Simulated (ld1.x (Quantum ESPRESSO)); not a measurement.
**Pseudopotential generation for Sm: RRKJ, PBE**

Do these settings give a usable potential? It is generated, then checked for transferability, scattering, ghosts and hardness.

Method: ld1.x (Quantum ESPRESSO) 7.5, PBE, scalar-relativistic.

## Step 1: Starting point

The settings as typed:

| Quantity | Value |
| --- | --- |
| element | samarium (Sm, Z = 62) |
| type | norm-conserving RRKJ (Kleinman–Bylander form) |
| frozen core | [Xe] |
| valence charge | 8 |
| reference configuration | 4f6 5d0 6s2 6p0 |
| partial waves | 6p (bound, empty): rc 4.20 bohr; 5d (bound, empty): rc 2.60 bohr; 4f (bound): rc 0.75 bohr; 6s (bound): rc 3.20 bohr |
| local potential | the s channel |
| core correction | Bessel-smoothed model core inside 0.65 bohr |

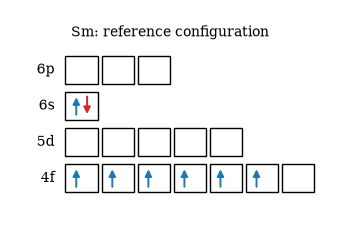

The outer shells as boxes. The arrows follow Hund's rule for the drawing; the calculation itself is spin-unpolarised.

## Step 2: Generating the potential

The input, Sm.in:

```
 &input
   title='Sm', zed=62., rel=1, dft='PBE', iswitch=3,
   config='[Xe] 4f6 5d0 6s2 6p0',
   nld=4, rlderiv=4.55, eminld=-2.0, emaxld=5.0, deld=0.02
 /
 &inputp
   pseudotype=2, tm=.false., rho0=0.01, lloc=0,
   nlcc=.true., new_core_ps=.true., rcore=0.65,
   file_pseudopw='Sm.UPF', file_wfcaegen='ae.wfc', file_wfcncgen='nc.wfc', file_beta='beta', file_chi='chi'
 /
4
6P  2  1   0.00   0.00  4.20  4.20  0.0
5D  3  2   0.00   0.00  2.60  2.60  0.0
4F  4  3   6.00   0.00  0.75  0.75  0.0
6S  1  0   2.00   0.00  3.20  3.20  0.0
 &test
   configts(1)='4f6 5d0 6s2 6p0'
 /
```

On the command line:

```console
$ ld1.x < Sm.in > Sm.out
```

Output in Sm.out (without the banner and most projector matrices):

```text
     Program LD1 v.7.5
     --------------------------- All-electron run ----------------------------

     Sm
     scalar relativistic calculation

     atomic number is 62.00
     dft =PBE   lsd =0 sic =0 latt =0  beta=0.20 tr2=1.0E-14
     Exchange-correlation= PBE
                           (   1   4   3   4   0   0   0)
     mesh =1259 r(mesh) =  99.27220 a.u. xmin = -7.00 dx = 0.01250
     1 Ry =  13.60569312 eV, c = 137.03599908

     n l     nl                  e(Ry)          e(Ha)          e(eV)
     1 0     1S 1( 2.00)     -3430.9348     -1715.4674    -46680.2466
     2 0     2S 1( 2.00)      -560.6449      -280.3224     -7627.9623
     2 1     2P 1( 6.00)      -500.0836      -250.0418     -6803.9843
     3 0     3S 1( 2.00)      -122.8350       -61.4175     -1671.2552
     3 1     3P 1( 6.00)      -103.9062       -51.9531     -1413.7157
     4 0     4S 1( 2.00)       -24.4078       -12.2039      -332.0844
     4 1     4P 1( 6.00)       -18.1886        -9.0943      -247.4685
     3 2     3D 1(10.00)       -78.2939       -39.1469     -1065.2424
     5 0     5S 1( 2.00)        -3.1802        -1.5901       -43.2685
     5 1     5P 1( 6.00)        -1.7074        -0.8537       -23.2302
     4 2     4D 1(10.00)        -9.4665        -4.7333      -128.7985
     4 3     4F 1( 6.00)        -0.1815        -0.0908        -2.4700
     5 2     5D 1( 0.00)        -0.1236        -0.0618        -1.6818
     6 0     6S 1( 2.00)        -0.2633        -0.1316        -3.5822
     6 1     6P 1( 0.00)        -0.0888        -0.0444        -1.2080

     final scf error:  7.8E-15 reached in  28 iterations

     Etot =  -20854.432852 Ry,  -10427.216426 Ha, -283739.013644 eV

     Ekin =   22293.799343 Ry,   11146.899671 Ha,  303322.592400 eV
     Encl =  -50769.955657 Ry,  -25384.977828 Ha, -690760.436536 eV
     Eh   =    8092.225354 Ry,    4046.112677 Ha,  110100.334842 eV
     Exc  =    -470.501892 Ry,    -235.250946 Ha,   -6401.504350 eV

     normalization and overlap integrals

     s(1S/1S) =  1.000000  <r> =   0.0227  <r2> =    0.0007  r(max) =   0.0144
     s(2S/2S) =  1.000000  <r> =   0.0970  <r2> =    0.0111  r(max) =   0.0819
     s(2P/2P) =  1.000000  <r> =   0.0855  <r2> =    0.0089  r(max) =   0.0662
     s(3S/3S) =  1.000000  <r> =   0.2549  <r2> =    0.0742  r(max) =   0.2341
     s(3P/3P) =  1.000000  <r> =   0.2533  <r2> =    0.0743  r(max) =   0.2283
     s(4S/4S) =  1.000000  <r> =   0.5791  <r2> =    0.3785  r(max) =   0.5408
     s(4P/4P) =  1.000000  <r> =   0.6132  <r2> =    0.4276  r(max) =   0.5615
     s(3D/3D) =  1.000000  <r> =   0.2310  <r2> =    0.0627  r(max) =   0.1869
     s(5S/5S) =  1.000000  <r> =   1.4099  <r2> =    2.2375  r(max) =   1.2654
     s(5P/5P) =  1.000000  <r> =   1.6611  <r2> =    3.1415  r(max) =   1.4339
     s(4D/4D) =  1.000000  <r> =   0.6707  <r2> =    0.5221  r(max) =   0.5903
     s(4F/4F) =  1.000000  <r> =   1.0194  <r2> =    1.4728  r(max) =   0.6129
     s(5D/5D) =  1.000000  <r> =   3.3473  <r2> =   14.1568  r(max) =   2.1660
     s(6S/6S) =  1.000000  <r> =   4.3206  <r2> =   21.2266  r(max) =   3.6615
     s(6P/6P) =  1.000000  <r> =   6.0658  <r2> =   42.3694  r(max) =   4.9425

     ------------------------ End of All-electron run ------------------------

     --------------------- Generating NC pseudopotential ---------------------

      Generating local pot.: lloc=0, matching radius rcloc =   3.2000

      Computing core charge for nlcc:

       r > 0.65 : true rho core
      Core charge pseudized with two Bessel functions
      Integrated core pseudo-charge :  33.27

      Wfc   6P  rcut= 4.149  Estimated cut-off energy=        9.92 Ry
      This function has    0 nodes for 0 < r <    4.149

      Wfc   5D  rcut= 2.580  Estimated cut-off energy=       34.69 Ry
      This function has    0 nodes for 0 < r <    2.580

      Wfc   4F  rcut= 0.758  Estimated cut-off energy=      509.50 Ry
      This function has    0 nodes for 0 < r <    0.758

     ------------------- End of pseudopotential generation -------------------

     [... the all-electron block is printed once more ...]


     Computing logarithmic derivative in   4.55687
     Message from routine compute phi:
     negative determinant

      ld=  -0.161382 f2ae  0.080908 faenor  0.564776
     Computing logarithmic derivative in   4.55687
     Computing the partial wave expansion
       no projector for channel:   0
     R is outside the sphere for l=    1 j= 0.00
     R is outside the sphere for l=    2 j= 0.00
     R is outside the sphere for l=    3 j= 0.00

     ---------------------- Testing the pseudopotential ----------------------

     Sm
     scalar relativistic calculation

     atomic number is 62.00   valence charge is  8.00
     dft =PBE   lsd =0 sic =0 latt =0  beta=0.20 tr2=1.0E-14
     mesh =1259 r(mesh) =  99.27220 xmin = -7.00 dx = 0.01250

     n l     nl             e AE (Ry)        e PS (Ry)    De AE-PS (Ry)
     4 3     4F   1( 6.00)       -0.18154       -0.18155        0.00000
     3 2     5D   1( 0.00)       -0.12361       -0.12361       -0.00000
     1 0     6S   1( 2.00)       -0.26329       -0.26329        0.00000
     2 1     6P   1( 0.00)       -0.08879       -0.08879       -0.00000

     eps = 3.0E-15  iter =  7

     Etot =  -20854.432852 Ry,  -10427.216426 Ha, -283739.013644 eV
     Etotps =  -139.809356 Ry,     -69.904678 Ha,   -1902.203197 eV

     Ekin =     178.304844 Ry,      89.152422 Ha,    2425.960988 eV
     Encl =     -56.275072 Ry,     -28.137536 Ha,    -765.661356 eV
     Ehrt =      40.755268 Ry,      20.377634 Ha,     554.503674 eV
     Ecxc =    -116.855367 Ry,     -58.427684 Ha,   -1589.898267 eV
     (Ecc =     -98.077453 Ry,     -49.038727 Ha,   -1334.411733 eV)
     Epseu=    -185.739030 Ry,     -92.869515 Ha,   -2527.108236 eV

     ---------------------- End of pseudopotential test ----------------------
```

Wall time 2.1 s (1 thread of Neoverse-V1, shared host). (Generation and the later configuration tests together.)

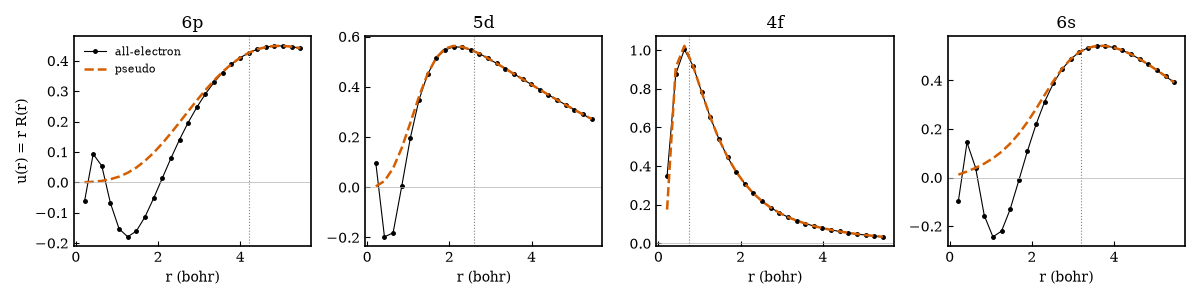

Bound waves of the atom and their pseudo partners (6p, 5d, 4f, 6s), with the matching radii dotted. The curves join 26 sampled radii, too few to resolve the innermost nodes.

## Step 3: Transferability test

The input, Sm.test.in:

```
 &input
   title='Sm', zed=62., rel=1, dft='PBE', iswitch=2,
   config='[Xe] 4f6 5d0 6s2 6p0'
 /
 &test
   file_pseudo='Sm.UPF', nconf=8,
   configts(1)='4f6 5d0 6s2 6p0',
   configts(2)='4f6 5d0 6s1 6p0',
   configts(3)='4f6 5d0 6s0 6p0',
   configts(4)='4f5 5d0 6s0 6p0',
   configts(5)='4f6 5d1 6s0 6p0',
   configts(6)='4f6 5d0.5 6s1.5 6p0',
   configts(7)='4f6 5d1 6s1 6p0',
   configts(8)='4f6 5d0 6s1 6p1'
 /
```

On the command line:

```console
$ ld1.x < Sm.test.in > Sm.test.out
```

Sm.test.out, the pseudopotential blocks, each with the warnings that came before it:

```text
     Warning: n=4, l=3 expected 0 nodes, found 1
     ---------------------- Testing the pseudopotential ----------------------

     Sm
     scalar relativistic calculation

     atomic number is 62.00   valence charge is  8.00
     dft =PBE   lsd =0 sic =0 latt =0  beta=0.20 tr2=1.0E-14
     mesh =1259 r(mesh) =  99.27220 xmin = -7.00 dx = 0.01250

     n l     nl             e AE (Ry)        e PS (Ry)    De AE-PS (Ry)
     4 3     4F   1( 6.00)       -0.18154       -0.18155        0.00000
     3 2     5D   1( 0.00)       -0.12361       -0.12361       -0.00000
     1 0     6S   1( 2.00)       -0.26329       -0.26329        0.00000
     2 1     6P   1( 0.00)       -0.08879       -0.08879       -0.00000

     eps = 7.8E-15  iter = 14

     Etot =  -20854.432852 Ry,  -10427.216426 Ha, -283739.013644 eV
     Etotps =  -139.809356 Ry,     -69.904678 Ha,   -1902.203189 eV

     Ekin =     178.304842 Ry,      89.152421 Ha,    2425.960965 eV
     Encl =     -56.275072 Ry,     -28.137536 Ha,    -765.661356 eV
     Ehrt =      40.755268 Ry,      20.377634 Ha,     554.503671 eV
     Ecxc =    -116.855367 Ry,     -58.427684 Ha,   -1589.898265 eV
     (Ecc =     -98.077453 Ry,     -49.038727 Ha,   -1334.411733 eV)
     Epseu=    -185.739027 Ry,     -92.869514 Ha,   -2527.108205 eV

     ---------------------- End of pseudopotential test ----------------------

     ---------------------- Testing the pseudopotential ----------------------

     Sm
     [...]
     n l     nl             e AE (Ry)        e PS (Ry)    De AE-PS (Ry)
     4 3     4F   1( 6.00)       -0.62951       -0.62592       -0.00359
     3 2     5D   1( 0.00)       -0.52929       -0.53042        0.00113
     1 0     6S   1( 1.00)       -0.61881       -0.62004        0.00123
     2 1     6P   1( 0.00)       -0.39011       -0.39047        0.00036

     eps = 8.2E-15  iter = 12

     Etot =  -20853.995804 Ry,  -10426.997902 Ha, -283733.067302 eV
     Etotps =  -139.371760 Ry,     -69.685880 Ha,   -1896.249397 eV
     dEtot_ae =       0.437048 Ry
     dEtot_ps =       0.437596 Ry,   Delta E=      -0.000548 Ry

     [...]
     ---------------------- End of pseudopotential test ----------------------

     ---------------------- Testing the pseudopotential ----------------------

     Sm
     [...]
     n l     nl             e AE (Ry)        e PS (Ry)    De AE-PS (Ry)
     4 3     4F   1( 6.00)       -1.15469       -1.15674        0.00205
     3 2     5D   1( 0.00)       -1.00111       -1.00963        0.00852  !
     1 0     6S   1( 0.00)       -1.01278       -1.02190        0.00912  !
     2 1     6P   1( 0.00)       -0.72086       -0.72830        0.00744  !

     eps = 1.2E-16  iter = 12

     Etot =  -20853.180749 Ry,  -10426.590375 Ha, -283721.977913 eV
     Etotps =  -138.552647 Ry,     -69.276323 Ha,   -1885.104791 eV
     dEtot_ae =       1.252103 Ry
     dEtot_ps =       1.256709 Ry,   Delta E=      -0.004606 Ry

     [...]
     ---------------------- End of pseudopotential test ----------------------

     ---------------------- Testing the pseudopotential ----------------------

     Sm
     [...]
     n l     nl             e AE (Ry)        e PS (Ry)    De AE-PS (Ry)
     4 3     4F   1( 5.00)       -2.38289       -2.75943        0.37654  !
     3 2     5D   1( 0.00)       -1.79694       -1.87881        0.08187  !
     1 0     6S   1( 0.00)       -1.61280       -1.66134        0.04854  !
     2 1     6P   1( 0.00)       -1.23667       -1.26013        0.02346  !

     eps = 2.8E-17  iter =  9

     Etot =  -20851.428368 Ry,  -10425.714184 Ha, -283698.135557 eV
     Etotps =  -136.622140 Ry,     -68.311070 Ha,   -1858.838916 eV
     dEtot_ae =       3.004484 Ry
     dEtot_ps =       3.187215 Ry,   Delta E=      -0.182731 Ry

     [...]
     ---------------------- End of pseudopotential test ----------------------

     ---------------------- Testing the pseudopotential ----------------------

     Sm
     [...]
     n l     nl             e AE (Ry)        e PS (Ry)    De AE-PS (Ry)
     4 3     4F   1( 6.00)       -0.50218       -0.47322       -0.02896  !
     3 2     5D   1( 1.00)       -0.44386       -0.44001       -0.00385
     1 0     6S   1( 0.00)       -0.56043       -0.56238        0.00195
     2 1     6P   1( 0.00)       -0.34764       -0.35081        0.00316

     eps = 5.2E-16  iter = 12

     Etot =  -20853.892443 Ry,  -10426.946222 Ha, -283731.661004 eV
     Etotps =  -139.265041 Ry,     -69.632521 Ha,   -1894.797414 eV
     dEtot_ae =       0.540409 Ry
     dEtot_ps =       0.544314 Ry,   Delta E=      -0.003905 Ry

     [...]
     ---------------------- End of pseudopotential test ----------------------

     ---------------------- Testing the pseudopotential ----------------------

     Sm
     [...]
     n l     nl             e AE (Ry)        e PS (Ry)    De AE-PS (Ry)
     4 3     4F   1( 6.00)       -0.13947       -0.12982       -0.00964  !
     3 2     5D   1( 0.50)       -0.09997       -0.09847       -0.00150
     1 0     6S   1( 1.50)       -0.24803       -0.24857        0.00054
     2 1     6P   1( 0.00)       -0.08183       -0.08277        0.00094

     eps = 5.4E-15  iter = 12

     Etot =  -20854.360837 Ry,  -10427.180418 Ha, -283738.033819 eV
     Etotps =  -139.736751 Ry,     -69.868376 Ha,   -1901.215355 eV
     dEtot_ae =       0.072016 Ry
     dEtot_ps =       0.072604 Ry,   Delta E=      -0.000589 Ry

     [...]
     ---------------------- End of pseudopotential test ----------------------

     ---------------------- Testing the pseudopotential ----------------------

     Sm
     [...]
     n l     nl             e AE (Ry)        e PS (Ry)    De AE-PS (Ry)
     4 3     4F   1( 6.00)       -0.10782       -0.09233       -0.01549  !
     3 2     5D   1( 1.00)       -0.08323       -0.08180       -0.00143
     1 0     6S   1( 1.00)       -0.23703       -0.23879        0.00176
     2 1     6P   1( 0.00)       -0.07784       -0.07998        0.00214

     eps = 3.0E-15  iter = 28

     Etot =  -20854.285310 Ry,  -10427.142655 Ha, -283737.006224 eV
     Etotps =  -139.659852 Ry,     -69.829926 Ha,   -1900.169088 eV
     dEtot_ae =       0.147543 Ry
     dEtot_ps =       0.149504 Ry,   Delta E=      -0.001961 Ry

     [...]
     ---------------------- End of pseudopotential test ----------------------

     ---------------------- Testing the pseudopotential ----------------------

     Sm
     [...]
     n l     nl             e AE (Ry)        e PS (Ry)    De AE-PS (Ry)
     4 3     4F   1( 6.00)       -0.27499       -0.27898        0.00399
     3 2     5D   1( 0.00)       -0.19437       -0.19708        0.00271
     1 0     6S   1( 1.00)       -0.31544       -0.31637        0.00092
     2 1     6P   1( 1.00)       -0.13114       -0.13073       -0.00041

     eps = 4.7E-15  iter = 14

     Etot =  -20854.253460 Ry,  -10427.126730 Ha, -283736.572888 eV
     Etotps =  -139.629270 Ry,     -69.814635 Ha,   -1899.752994 eV
     dEtot_ae =       0.179392 Ry
     dEtot_ps =       0.180086 Ry,   Delta E=      -0.000694 Ry

     [...]
     ---------------------- End of pseudopotential test ----------------------
```

Energies count from the reference configuration 4f6 5d0 6s2 6p0; the error is all-electron less pseudo.

```csv
valence configuration,charge,ΔE all-electron (eV),error AE − PS (meV)
4f6 5d0 6s1 6p0,+1,5.946,-7.5
4f6 5d0 6s0 6p0,+2,17.036,-63
4f5 5d0 6s0 6p0,+3,40.878,-2486
4f6 5d1 6s0 6p0,+1,7.353,-53
4f6 5d0.5 6s1.5 6p0,0,0.980,-8.0
4f6 5d1 6s1 6p0,0,2.007,-27
4f6 5d0 6s1 6p1,0,2.441,-9.4
```

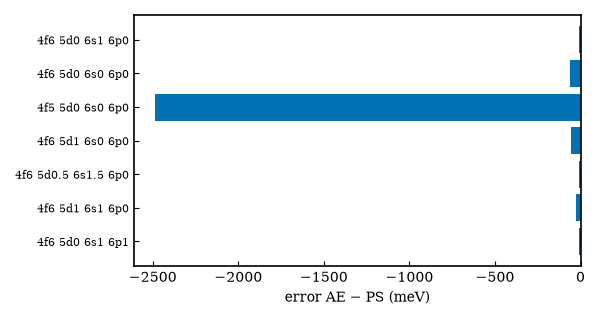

Error of the potential in each test configuration.

## Step 4: Scattering by logarithmic derivatives

Taken from the files of the generation run. The phase is arctan(r·u′/u) with u = r·R, unwrapped, with energies in Ry. A pole is an energy at which the radial function vanishes at the test radius. The pseudo phase is shifted by a multiple of π to meet the all-electron one at the reference energy. Levels narrower than the energy grid can be missing from the poles. The last column is the largest difference on the grid between −1 and +1 Ry.

```tsv
channel	radius (bohr)	reference (Ry)	poles AE	poles PS	window around the reference with phases within 0.05 rad (Ry)	largest difference near zero (rad)
s	4.56	-0.26	0.24, 3.01	0.23, 2.25, 4.56	below 0.8	0.061
p	4.56	-0.09	-1.71, 0.80, 3.78	0.74, 3.02	-1.7 to 1.1	0.026
d	4.56	-0.12	0.04, 1.93	0.04, 2.23	below 0.5	0.447
f	4.56	-0.18	-0.17, 1.45, 3.76	-0.17, 1.89	below 0.3	0.494
```

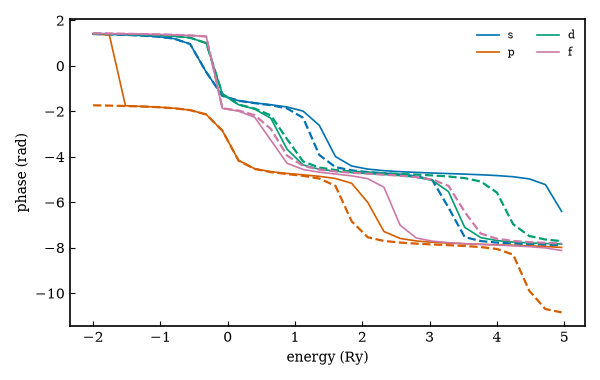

Phases by channel: all-electron solid, pseudo dashed.

## Step 5: Cutoff and ghost test in a Bessel basis

This step uses the generator's waves and projectors in a separate script. Basis: spherical Bessel functions vanishing at 20 bohr, q² up to the cutoff; potential fixed at the reference.

All-electron valence levels (Ry): 6p -0.0888, 5d -0.1236, 4f -0.1815, 6s -0.2633. The lowest levels of each channel (Ry) by cutoff; the last column sums, over occupied levels, occupation times the distance from the level at 400 Ry. A positive value at high cutoff is not a bound level.

| cutoff (Ry) | p #1 | d #1 | f #1 | s #1 | Σ f·Δε (mRy) |
| --- | --- | --- | --- | --- | --- |
| 8 | -0.0887 | -0.0926 | 0.0913 | -0.2630 | 1637.1 |
| 18 | -0.0887 | -0.1236 | 0.0913 | -0.2633 | 1636.6 |
| 35 | -0.0887 | -0.1236 | 0.0913 | -0.2633 | 1636.6 |
| 55 | -0.0887 | -0.1236 | 0.0913 | -0.2633 | 1636.6 |
| 90 | -0.0887 | -0.1236 | 0.0913 | -0.2633 | 1636.6 |
| 140 | -0.0887 | -0.1236 | 0.0912 | -0.2633 | 1636.5 |
| 230 | -0.0887 | -0.1236 | 0.0179 | -0.2633 | 1196.5 |
| 400 | -0.0887 | -0.1236 | -0.1815 | -0.2633 | 0.0 |

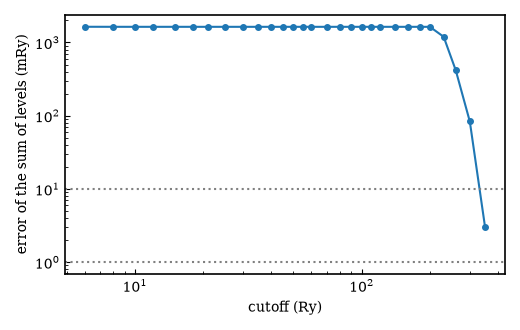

Occupation-weighted error of the valence levels against the cutoff; the dotted lines mark 10 and 1 mRy.

The sum stays within 10 mRy only somewhere over 300 Ry and within 1 mRy only somewhere over 300 Ry. The sum leaves out empty levels, which can need more. Ghost test: no level below the all-electron spectrum of its channel (p, d, f, s tested).

## Step 6: What came out

| quantity | value |
| --- | --- |
| cutoffs for 10 and 1 mRy, occupied levels | over 300 Ry and over 300 Ry |
| bound ghosts | none found |
| largest test error (AE − PS) | -2486 meV, for 4f5 5d0 6s0 6p0 |
| largest phase difference near zero energy, channels read | 0.494 rad |

In words: The worst unpolarised test, 4f5 5d0 6s0 6p0, is off by 2486 meV on 40.9 eV; by total energies transferability rates as poor. The potential is very hard: the looser tolerance needs over 300 Ry. The slowest occupied level is 4f: taken alone it needs over 300 Ry to come within 1 mRy, against 8 Ry for 6s. The Bessel-basis test finds no level below the valence levels. Of the channels read, f scatters worst near zero energy, by up to 0.49 rad. All of this concerns the isolated atom, not yet a solid.
